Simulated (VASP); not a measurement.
Geometry relaxation of HfH17C6N3 (part 1 of 7)

HfH17C6N3 (27 atoms in the cell), computed with Kohn-Sham DFT of a periodic cell, PBE, VASP PAW PBE potentials, recommended, no spin polarisation (VASP 6.6.1).

The run did not end well.

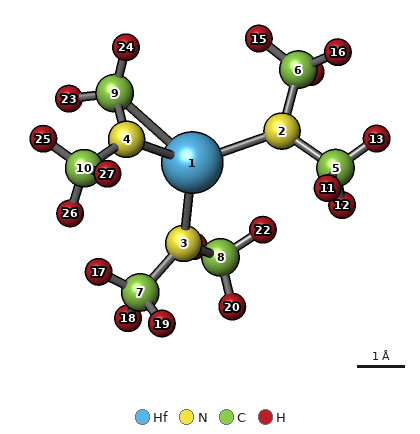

The structure as given in the input (ball-and-stick view of the molecule without its box, seen at a tilt; atoms are numbered from 1 in the order of the input).

### INCAR
```
PREC = Accurate
ENCUT = 520
EDIFF = 1E-6
ISMEAR = 0
SIGMA = 0.01
LREAL = F
LASPH = T
NELM = 80
ALGO = Normal
ISIF = 2
LWAVE = F
LCHARG = F
GGA = PE
IBRION = 2
NSW = 60
EDIFFG = -0.02
```

### KPOINTS
```
regular mesh
0
Gamma
  1 1 1
```

### POSCAR
```
HfH17C6N3
1.0
   16.0000000000      0.0000000000      0.0000000000
    0.0000000000     16.3000000000      0.0000000000
    0.0000000000      0.0000000000     16.6000000000
Hf N C H
1 3 6 17
Direct
    0.4801730000      0.5122991500      0.4992156600
    0.5541460000      0.5849106800      0.5705149400
    0.5541460000      0.4396876100      0.4279163900
    0.3551730000      0.4815522700      0.5190883200
    0.6175876900      0.5526670000      0.6242388000
    0.5482589400      0.6736497000      0.5722654200
    0.5297101900      0.3586317800      0.4007433200
    0.6361363800      0.4642481000      0.3996151800
    0.3457980000      0.5532949100      0.4727187400
    0.3007980000      0.4104641800      0.5242510900
    0.5907760000      0.5035879200      0.6604780700
    0.6694353100      0.5288089000      0.5887786800
    0.6397719400      0.6016048500      0.6634466900
    0.5951701300      0.6995880400      0.5321350000
    0.4861799400      0.6922049100      0.5524818100
    0.5590449400      0.6952054000      0.6334824100
    0.4623422500      0.3571968800      0.3915059700
    0.5614700000      0.3448047900      0.3443324700
    0.5471306300      0.3135631300      0.4461662100
    0.6776120600      0.4112784100      0.4000523500
    0.6308765000      0.4880992100      0.3385463300
    0.6609468800      0.5116472400      0.4391819300
    0.3176730000      0.5401983500      0.4148332600
    0.3176730000      0.6022628900      0.5074195200
    0.2387342500      0.4269403100      0.5027250000
    0.3261996300      0.3613074300      0.4871792200
    0.2970363100      0.3902959600      0.5866872300
```

Launch command:
```bash
cat potpaw_PBE.64/Hf_pv/POTCAR potpaw_PBE.64/N/POTCAR potpaw_PBE.64/C/POTCAR potpaw_PBE.64/H/POTCAR > POTCAR
mpirun -np 4 vasp_gam > vasp.out
```

### OSZICAR
```
N       E                     dE             d eps       ncg     rms          rms(c)
DAV:   1     0.463215843514E+03    0.46322E+03   -0.20577E+04   128   0.838E+02
DAV:   2     0.663848789055E+02   -0.39683E+03   -0.37224E+03   160   0.150E+02
DAV:   3    -0.144431492626E+03   -0.21082E+03   -0.20800E+03   136   0.926E+01
DAV:   4    -0.171895457816E+03   -0.27464E+02   -0.27371E+02   112   0.467E+01
DAV:   5    -0.172703529440E+03   -0.80807E+00   -0.80643E+00   144   0.904E+00    0.504E+01
DAV:   6    -0.152940080144E+03    0.19763E+02   -0.52630E+01   120   0.244E+01    0.397E+01
DAV:   7    -0.150601772237E+03    0.23383E+01   -0.70031E+00   136   0.925E+00    0.200E+01
DAV:   8    -0.150084266499E+03    0.51751E+00   -0.20050E+00   128   0.545E+00    0.363E+00
DAV:   9    -0.150010921360E+03    0.73345E-01   -0.54003E-01   120   0.304E+00    0.105E+00
DAV:  10    -0.149996597732E+03    0.14324E-01   -0.11342E-01   112   0.125E+00    0.821E-01
DAV:  11    -0.149985986531E+03    0.10611E-01   -0.98193E-03   128   0.392E-01    0.309E-01
DAV:  12    -0.149980644521E+03    0.53420E-02   -0.11037E-02   120   0.352E-01    0.164E-01
DAV:  13    -0.149976420172E+03    0.42243E-02   -0.45128E-03   120   0.248E-01    0.150E-01
DAV:  14    -0.149980688755E+03   -0.42686E-02   -0.45207E-03   112   0.226E-01    0.891E-02
DAV:  15    -0.149986956318E+03   -0.62676E-02   -0.16380E-03   104   0.125E-01    0.917E-02
DAV:  16    -0.149994506185E+03   -0.75499E-02   -0.85238E-04   120   0.809E-02    0.314E-02
DAV:  17    -0.149999664196E+03   -0.51580E-02   -0.53922E-04   120   0.647E-02    0.503E-02
DAV:  18    -0.150002440863E+03   -0.27767E-02   -0.26570E-04   128   0.386E-02    0.266E-02
DAV:  19    -0.150003802275E+03   -0.13614E-02   -0.98908E-05   128   0.237E-02    0.107E-02
DAV:  20    -0.150004666464E+03   -0.86419E-03   -0.83856E-05   128   0.188E-02    0.115E-02
DAV:  21    -0.150004921152E+03   -0.25469E-03   -0.11615E-05   120   0.775E-03    0.676E-03
DAV:  22    -0.150005074883E+03   -0.15373E-03   -0.69880E-06   120   0.536E-03    0.155E-03
DAV:  23    -0.150005134210E+03   -0.59327E-04   -0.14724E-06    96   0.319E-03    0.240E-03
DAV:  24    -0.150005163990E+03   -0.29780E-04   -0.58815E-07    88   0.188E-03    0.119E-03
DAV:  25    -0.150005177686E+03   -0.13696E-04   -0.54678E-07    80   0.177E-03    0.429E-04
DAV:  26    -0.150005182221E+03   -0.45346E-05   -0.23256E-07    88   0.126E-03    0.457E-04
DAV:  27    -0.150005184176E+03   -0.19550E-05   -0.10679E-07    80   0.849E-04    0.196E-04
DAV:  28    -0.150005185066E+03   -0.89024E-06   -0.65388E-08    80   0.783E-04
   1 F= -.15000519E+03 E0= -.15000519E+03  d E =-.150005E+03
       N       E                     dE             d eps       ncg     rms          rms(c)
DAV:   1    -0.149743954062E+03    0.26123E+00   -0.16867E+02    96   0.557E+01    0.170E+01
DAV:   2    -0.150273029196E+03   -0.52908E+00   -0.81418E+00   104   0.100E+01    0.884E+00
DAV:   3    -0.150196779795E+03    0.76249E-01   -0.49581E-01   120   0.348E+00    0.474E+00
DAV:   4    -0.150204284422E+03   -0.75046E-02   -0.19432E-01   128   0.161E+00    0.758E-01
DAV:   5    -0.150197549062E+03    0.67354E-02   -0.44051E-02   120   0.859E-01    0.428E-01
DAV:   6    -0.150198077208E+03   -0.52815E-03   -0.67638E-03   120   0.367E-01    0.149E-01
DAV:   7    -0.150198283268E+03   -0.20606E-03   -0.83561E-04   120   0.127E-01    0.724E-02
DAV:   8    -0.150198615549E+03   -0.33228E-03   -0.24595E-04   128   0.762E-02    0.373E-02
DAV:   9    -0.150198947762E+03   -0.33221E-03   -0.75346E-05   128   0.388E-02    0.246E-02
DAV:  10    -0.150199561378E+03   -0.61362E-03   -0.74029E-05   120   0.387E-02    0.114E-02
DAV:  11    -0.150200042215E+03   -0.48084E-03   -0.79389E-05   128   0.328E-02    0.102E-02
DAV:  12    -0.150200341260E+03   -0.29905E-03   -0.25658E-05   136   0.188E-02    0.622E-03
DAV:  13    -0.150200611887E+03   -0.27063E-03   -0.22796E-05   120   0.143E-02    0.289E-03
DAV:  14    -0.150200728286E+03   -0.11640E-03   -0.73958E-06   128   0.748E-03    0.234E-03
DAV:  15    -0.150200807998E+03   -0.79712E-04   -0.35245E-06   104   0.451E-03    0.102E-03
DAV:  16    -0.150200848152E+03   -0.40154E-04   -0.25237E-06   104   0.351E-03    0.786E-04
DAV:  17    -0.150200858977E+03   -0.10825E-04   -0.21507E-07    96   0.158E-03    0.502E-04
DAV:  18    -0.150200865594E+03   -0.66167E-05   -0.18646E-07    88   0.112E-03    0.313E-04
DAV:  19    -0.150200869349E+03   -0.37556E-05   -0.58132E-08    96   0.794E-04    0.171E-04
DAV:  20    -0.150200871544E+03   -0.21952E-05   -0.65243E-08    88   0.677E-04    0.172E-04
DAV:  21    -0.150200872068E+03   -0.52327E-06    0.81405E-09    96   0.468E-04
   2 F= -.15020087E+03 E0= -.15020087E+03  d E =-.195687E+00
       N       E                     dE             d eps       ncg     rms          rms(c)
DAV:   1    -0.150345347227E+03   -0.14448E+00   -0.28758E+01    96   0.239E+01    0.794E+00
DAV:   2    -0.150390753155E+03   -0.45406E-01   -0.85988E-01   112   0.359E+00    0.364E+00
DAV:   3    -0.150383995996E+03    0.67572E-02   -0.52832E-02   128   0.104E+00    0.127E+00
DAV:   4    -0.150383854902E+03    0.14109E-03   -0.10228E-02   128   0.385E-01    0.224E-01
DAV:   5    -0.150383519532E+03    0.33537E-03   -0.25717E-03   112   0.195E-01    0.963E-02
DAV:   6    -0.150383556499E+03   -0.36967E-04   -0.37388E-04   128   0.817E-02    0.541E-02
DAV:   7    -0.150383667248E+03   -0.11075E-03   -0.82324E-05   120   0.337E-02    0.236E-02
DAV:   8    -0.150383841943E+03   -0.17469E-03   -0.34999E-05   128   0.239E-02    0.105E-02
DAV:   9    -0.150384046029E+03   -0.20409E-03   -0.23548E-05   112   0.178E-02    0.675E-03
DAV:  10    -0.150384305657E+03   -0.25963E-03   -0.38060E-05   112   0.191E-02    0.498E-03
DAV:  11    -0.150384415236E+03   -0.10958E-03   -0.11031E-05   128   0.101E-02    0.243E-03
DAV:  12    -0.150384497860E+03   -0.82624E-04   -0.54502E-06   104   0.532E-03    0.168E-03
DAV:  13    -0.150384560688E+03   -0.62827E-04   -0.53939E-06   120   0.428E-03    0.103E-03
DAV:  14    -0.150384585629E+03   -0.24941E-04   -0.10170E-06    96   0.231E-03    0.780E-04
DAV:  15    -0.150384599593E+03   -0.13964E-04   -0.91690E-07    96   0.172E-03    0.332E-04
DAV:  16    -0.150384606980E+03   -0.73873E-05   -0.22721E-07    96   0.109E-03    0.214E-04
DAV:  17    -0.150384610224E+03   -0.32439E-05   -0.76141E-08    88   0.739E-04    0.134E-04
DAV:  18    -0.150384612694E+03   -0.24697E-05   -0.60528E-08    88   0.601E-04    0.924E-05
DAV:  19    -0.150384613689E+03   -0.99573E-06   -0.48914E-09    96   0.442E-04
   3 F= -.15038461E+03 E0= -.15038461E+03  d E =-.379429E+00
       N       E                     dE             d eps       ncg     rms          rms(c)
DAV:   1    -0.150413610037E+03   -0.28997E-01   -0.23396E+01    96   0.224E+01    0.335E+00
DAV:   2    -0.150453896803E+03   -0.40287E-01   -0.64163E-01   104   0.336E+00    0.206E+00
DAV:   3    -0.150448211952E+03    0.56849E-02   -0.33215E-02   128   0.850E-01    0.852E-01
DAV:   4    -0.150447668701E+03    0.54325E-03   -0.95549E-03   128   0.414E-01    0.276E-01
DAV:   5    -0.150447601231E+03    0.67470E-04   -0.12650E-03   120   0.153E-01    0.848E-02
DAV:   6    -0.150447592403E+03    0.88277E-05   -0.20510E-04   120   0.615E-02    0.475E-02
DAV:   7    -0.150447643528E+03   -0.51125E-04   -0.53856E-05   120   0.377E-02    0.164E-02
DAV:   8    -0.150447715193E+03   -0.71665E-04   -0.27159E-05   120   0.250E-02    0.838E-03
DAV:   9    -0.150447806327E+03   -0.91135E-04   -0.98923E-06   112   0.151E-02    0.466E-03
DAV:  10    -0.150447897408E+03   -0.91081E-04   -0.74282E-06    96   0.131E-02    0.349E-03
DAV:  11    -0.150447991327E+03   -0.93919E-04   -0.87447E-06   120   0.110E-02    0.197E-03
DAV:  12    -0.150448038908E+03   -0.47581E-04   -0.27534E-06    96   0.648E-03    0.135E-03
DAV:  13    -0.150448079436E+03   -0.40528E-04   -0.14373E-06    96   0.344E-03    0.882E-04
DAV:  14    -0.150448099582E+03   -0.20146E-04   -0.47147E-07    88   0.188E-03    0.499E-04
DAV:  15    -0.150448114032E+03   -0.14450E-04   -0.44570E-07    80   0.163E-03    0.352E-04
DAV:  16    -0.150448120291E+03   -0.62590E-05   -0.19488E-07    88   0.117E-03    0.196E-04
DAV:  17    -0.150448124789E+03   -0.44978E-05   -0.14587E-07    88   0.948E-04    0.144E-04
DAV:  18    -0.150448125755E+03   -0.96656E-06   -0.21948E-08    88   0.597E-04
   4 F= -.15044813E+03 E0= -.15044813E+03  d E =-.635121E-01
       N       E                     dE             d eps       ncg     rms          rms(c)
DAV:   1    -0.150454328999E+03   -0.62042E-02   -0.15032E+00    96   0.566E+00    0.895E-01
DAV:   2    -0.150456627755E+03   -0.22988E-02   -0.37748E-02   112   0.826E-01    0.493E-01
DAV:   3    -0.150456260753E+03    0.36700E-03   -0.25110E-03   120   0.232E-01    0.144E-01
DAV:   4    -0.150456232772E+03    0.27981E-04   -0.58355E-04   112   0.101E-01    0.588E-02
DAV:   5    -0.150456227097E+03    0.56744E-05   -0.54806E-05   128   0.327E-02    0.221E-02
DAV:   6    -0.150456229627E+03   -0.25299E-05   -0.95607E-06   120   0.136E-02    0.105E-02
DAV:   7    -0.150456240147E+03   -0.10519E-04   -0.31654E-06   120   0.873E-03    0.435E-03
DAV:   8    -0.150456253290E+03   -0.13143E-04   -0.18506E-06    96   0.675E-03    0.191E-03
DAV:   9    -0.150456267596E+03   -0.14306E-04   -0.90383E-07    80   0.446E-03    0.113E-03
DAV:  10    -0.150456278687E+03   -0.11091E-04   -0.78776E-07    96   0.303E-03    0.843E-04
DAV:  11    -0.150456292860E+03   -0.14172E-04   -0.11369E-06    88   0.330E-03    0.513E-04
DAV:  12    -0.150456296201E+03   -0.33415E-05   -0.13752E-07    88   0.163E-03    0.372E-04
DAV:  13    -0.150456299643E+03   -0.34417E-05   -0.11642E-07    80   0.996E-04    0.221E-04
DAV:  14    -0.150456302864E+03   -0.32208E-05   -0.12675E-07    80   0.913E-04    0.128E-04
DAV:  15    -0.150456304294E+03   -0.14303E-05   -0.57983E-08    88   0.688E-04    0.941E-05
DAV:  16    -0.150456304969E+03   -0.67527E-06   -0.24839E-08    72   0.486E-04
   5 F= -.15045630E+03 E0= -.15045630E+03  d E =-.716913E-01
       N       E                     dE             d eps       ncg     rms          rms(c)
DAV:   1    -0.150508950038E+03   -0.52646E-01   -0.11024E+01    96   0.156E+01    0.198E+00
DAV:   2    -0.150530288681E+03   -0.21339E-01   -0.28091E-01    96   0.212E+00    0.711E-01
DAV:   3    -0.150528883825E+03    0.14049E-02   -0.13778E-02   136   0.504E-01    0.430E-01
DAV:   4    -0.150528453657E+03    0.43017E-03   -0.22963E-03   128   0.218E-01    0.173E-01
DAV:   5    -0.150528444412E+03    0.92449E-05   -0.58212E-04   120   0.107E-01    0.543E-02
DAV:   6    -0.150528459412E+03   -0.15000E-04   -0.78058E-05   120   0.391E-02    0.318E-02
DAV:   7    -0.150528512617E+03   -0.53205E-04   -0.22056E-05   120   0.212E-02    0.128E-02
DAV:   8    -0.150528577813E+03   -0.65196E-04   -0.11283E-05   120   0.146E-02    0.663E-03
DAV:   9    -0.150528663589E+03   -0.85776E-04   -0.81880E-06   104   0.120E-02    0.340E-03
DAV:  10    -0.150528729285E+03   -0.65696E-04   -0.39666E-06   104   0.691E-03    0.202E-03
DAV:  11    -0.150528793238E+03   -0.63953E-04   -0.40646E-06    96   0.555E-03    0.171E-03
DAV:  12    -0.150528833874E+03   -0.40635E-04   -0.21096E-06    88   0.368E-03    0.952E-04
DAV:  13    -0.150528861458E+03   -0.27584E-04   -0.14116E-06    96   0.262E-03    0.492E-04
DAV:  14    -0.150528873809E+03   -0.12351E-04   -0.30847E-07    88   0.149E-03    0.383E-04
DAV:  15    -0.150528881807E+03   -0.79977E-05   -0.25251E-07    88   0.120E-03    0.213E-04
DAV:  16    -0.150528884856E+03   -0.30497E-05   -0.85278E-08    88   0.805E-04    0.127E-04
DAV:  17    -0.150528887333E+03   -0.24768E-05   -0.85530E-08    80   0.687E-04    0.717E-05
DAV:  18    -0.150528888285E+03   -0.95150E-06   -0.12531E-08    88   0.482E-04
   6 F= -.15052889E+03 E0= -.15052889E+03  d E =-.725833E-01
       N       E                     dE             d eps       ncg     rms          rms(c)
DAV:   1    -0.150531921666E+03   -0.30343E-02   -0.13962E+00    96   0.556E+00    0.708E-01
DAV:   2    -0.150534494420E+03   -0.25728E-02   -0.34673E-02   104   0.751E-01    0.258E-01
DAV:   3    -0.150534320965E+03    0.17346E-03   -0.17675E-03   120   0.181E-01    0.154E-01
DAV:   4    -0.150534277326E+03    0.43639E-04   -0.29560E-04   128   0.777E-02    0.600E-02
DAV:   5    -0.150534275781E+03    0.15451E-05   -0.69582E-05   120   0.366E-02    0.206E-02
DAV:   6    -0.150534276536E+03   -0.75558E-06   -0.89670E-06   120   0.133E-02
   7 F= -.15053428E+03 E0= -.15053428E+03  d E =-.779716E-01
       N       E                     dE             d eps       ncg     rms          rms(c)
DAV:   1    -0.150547998841E+03   -0.13723E-01   -0.71264E+00    96   0.127E+01    0.191E+00
DAV:   2    -0.150562471650E+03   -0.14473E-01   -0.18793E-01   104   0.182E+00    0.696E-01
DAV:   3    -0.150561302405E+03    0.11692E-02   -0.97396E-03   128   0.439E-01    0.331E-01
DAV:   4    -0.150561235208E+03    0.67197E-04   -0.13917E-03   120   0.166E-01    0.123E-01
DAV:   5    -0.150561248059E+03   -0.12852E-04   -0.23249E-04   128   0.717E-02    0.415E-02
DAV:   6    -0.150561285419E+03   -0.37359E-04   -0.45726E-05   128   0.304E-02    0.179E-02
DAV:   7    -0.150561335203E+03   -0.49784E-04   -0.94354E-06   128   0.158E-02    0.637E-03
DAV:   8    -0.150561378277E+03   -0.43075E-04   -0.42523E-06   112   0.936E-03    0.373E-03
DAV:   9    -0.150561445522E+03   -0.67245E-04   -0.57486E-06    96   0.966E-03    0.196E-03
DAV:  10    -0.150561487111E+03   -0.41589E-04   -0.30097E-06   104   0.672E-03    0.154E-03
DAV:  11    -0.150561528553E+03   -0.41442E-04   -0.28351E-06    88   0.554E-03    0.885E-04
DAV:  12    -0.150561547609E+03   -0.19057E-04   -0.89251E-07    88   0.308E-03    0.706E-04
DAV:  13    -0.150561562288E+03   -0.14678E-04   -0.85460E-07    88   0.193E-03    0.381E-04
DAV:  14    -0.150561569225E+03   -0.69371E-05   -0.17500E-07    88   0.108E-03    0.217E-04
DAV:  15    -0.150561574435E+03   -0.52098E-05   -0.20038E-07    72   0.956E-04    0.134E-04
DAV:  16    -0.150561576433E+03   -0.19979E-05   -0.60152E-08    88   0.705E-04    0.754E-05
DAV:  17    -0.150561577497E+03   -0.10643E-05   -0.26549E-08    72   0.489E-04    0.432E-05
DAV:  18    -0.150561577864E+03   -0.36663E-06    0.13652E-08    88   0.346E-04
   8 F= -.15056158E+03 E0= -.15056158E+03  d E =-.273013E-01
       N       E                     dE             d eps       ncg     rms          rms(c)
DAV:   1    -0.150562632408E+03   -0.10549E-02   -0.24917E-01    96   0.238E+00    0.340E-01
DAV:   2    -0.150563116456E+03   -0.48405E-03   -0.64551E-03    96   0.338E-01    0.138E-01
DAV:   3    -0.150563082569E+03    0.33888E-04   -0.34489E-04   128   0.830E-02    0.659E-02
DAV:   4    -0.150563085894E+03   -0.33248E-05   -0.53099E-05   120   0.321E-02    0.221E-02
DAV:   5    -0.150563085622E+03    0.27201E-06   -0.86465E-06   128   0.138E-02
   9 F= -.15056309E+03 E0= -.15056309E+03  d E =-.288091E-01
       N       E                     dE             d eps       ncg     rms          rms(c)
DAV:   1    -0.150581853279E+03   -0.18767E-01   -0.46837E+00    96   0.101E+01    0.114E+00
DAV:   2    -0.150590341567E+03   -0.84883E-02   -0.11666E-01   104   0.141E+00    0.532E-01
DAV:   3    -0.150589731301E+03    0.61027E-03   -0.57531E-03   128   0.347E-01    0.306E-01
DAV:   4    -0.150589679918E+03    0.51383E-04   -0.13003E-03   120   0.162E-01    0.100E-01
DAV:   5    -0.150589685275E+03   -0.53570E-05   -0.18616E-04   128   0.727E-02    0.325E-02
DAV:   6    -0.150589690204E+03   -0.49294E-05   -0.39849E-05   120   0.274E-02    0.175E-02
DAV:   7    -0.150589699111E+03   -0.89065E-05   -0.10147E-05   120   0.153E-02    0.558E-03
DAV:   8    -0.150589709527E+03   -0.10416E-04   -0.21177E-06   112   0.771E-03    0.293E-03
DAV:   9    -0.150589721100E+03   -0.11573E-04   -0.98679E-07    80   0.402E-03    0.187E-03
DAV:  10    -0.150589741077E+03   -0.19977E-04   -0.96216E-07    72   0.362E-03    0.890E-04
DAV:  11    -0.150589758606E+03   -0.17530E-04   -0.15322E-06    88   0.350E-03    0.775E-04
DAV:  12    -0.150589771716E+03   -0.13110E-04   -0.66272E-07    80   0.236E-03    0.545E-04
DAV:  13    -0.150589777976E+03   -0.62596E-05   -0.26191E-07    88   0.144E-03    0.296E-04
DAV:  14    -0.150589782331E+03   -0.43555E-05   -0.18266E-07    80   0.111E-03    0.207E-04
DAV:  15    -0.150589785757E+03   -0.34258E-05   -0.16193E-07    88   0.901E-04    0.162E-04
DAV:  16    -0.150589787084E+03   -0.13273E-05   -0.53142E-08    88   0.646E-04    0.947E-05
DAV:  17    -0.150589788075E+03   -0.99085E-06   -0.28538E-08    80   0.546E-04
  10 F= -.15058979E+03 E0= -.15058979E+03  d E =-.267025E-01
       N       E                     dE             d eps       ncg     rms          rms(c)
DAV:   1    -0.150590903037E+03   -0.11160E-02   -0.71030E-01    96   0.395E+00    0.439E-01
DAV:   2    -0.150592153895E+03   -0.12509E-02   -0.17515E-02   104   0.547E-01    0.206E-01
DAV:   3    -0.150592068861E+03    0.85034E-04   -0.87502E-04   128   0.135E-01    0.118E-01
DAV:   4    -0.150592071839E+03   -0.29779E-05   -0.18798E-04   112   0.616E-02    0.396E-02
DAV:   5    -0.150592074758E+03   -0.29190E-05   -0.28706E-05   128   0.279E-02    0.123E-02
DAV:   6    -0.150592075158E+03   -0.40052E-06   -0.56303E-06   120   0.106E-02
  11 F= -.15059208E+03 E0= -.15059208E+03  d E =-.289895E-01
       N       E                     dE             d eps       ncg     rms          rms(c)
DAV:   1    -0.150611005741E+03   -0.18931E-01   -0.41392E+00    96   0.962E+00    0.135E+00
DAV:   2    -0.150617583663E+03   -0.65779E-02   -0.87957E-02    96   0.125E+00    0.637E-01
DAV:   3    -0.150616940072E+03    0.64359E-03   -0.54101E-03   128   0.339E-01    0.301E-01
DAV:   4    -0.150617000832E+03   -0.60760E-04   -0.10985E-03   104   0.150E-01    0.792E-02
DAV:   5    -0.150617005307E+03   -0.44750E-05   -0.17420E-04   128   0.656E-02    0.342E-02
DAV:   6    -0.150617013780E+03   -0.84734E-05   -0.31163E-05   120   0.258E-02    0.173E-02
DAV:   7    -0.150617025887E+03   -0.12107E-04   -0.83629E-06   112   0.128E-02    0.493E-03
DAV:   8    -0.150617035162E+03   -0.92746E-05   -0.99146E-07    88   0.621E-03    0.245E-03
```

Cost: the PBE relaxation behind this (27 atoms in its input) lasted 70 min of wall time on 4 MPI ranks of Intel Xeon 6975P-C (Granite Rapids). The host was shared with other jobs.
